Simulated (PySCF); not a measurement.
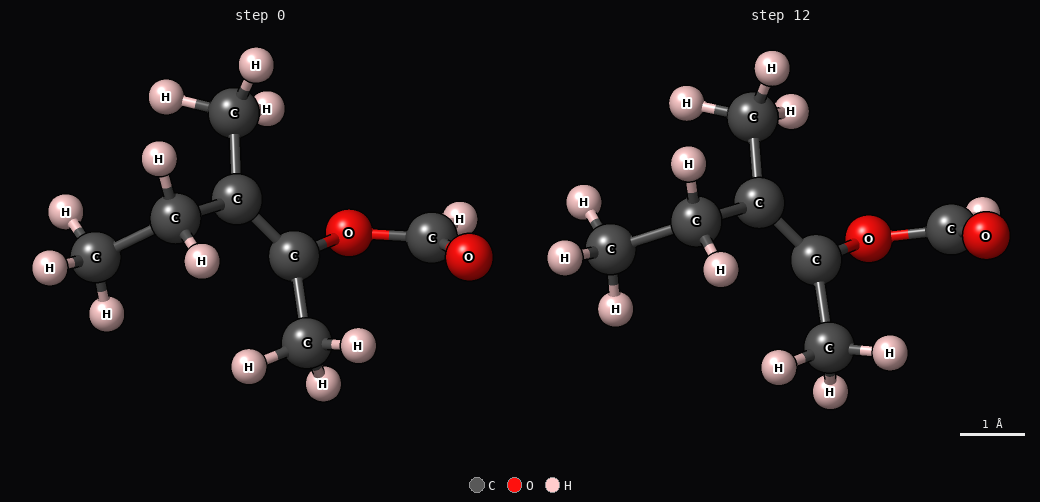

The structure of C7H12O2 before (left) and after (right) a relaxation, at one scale.

Style: ball-and-stick. Shown at a tilt.

The start comes from GFN2-xTB. Its atoms were then displaced at random by about 0.01 Å.

All numbers below come from PBE0-D3(BJ)/def2-SVP geometry optimisation, gas phase (PySCF). 

### Summarise the run.

An O atom moves most after the best rigid fit: 0.36 Å. Largest moves by element: O 0.36 Å, H 0.30 Å, C 0.15 Å. Some distances before and after: C–H 1.055 → 1.101 Å, C–H 1.086 → 1.110 Å, C–O 1.423 → 1.404 Å, C–O 1.212 → 1.195 Å. Among the angles between lasting bonds that change: C–C–H 108.2° → 110.6°, C–C–H 109.1° → 111.6°, C–C–C 110.8° → 113.1°. The energy falls by 18.8 kJ/mol in 12 geometry steps.

Run time: the PBE0-D3(BJ)/def2-SVP geometry optimisation behind this (21 atoms in its input) took 2.7 min of wall time on one thread of Intel Xeon Platinum 8581C, with a peak memory of 0.85 GiB. The host was shared with other jobs.
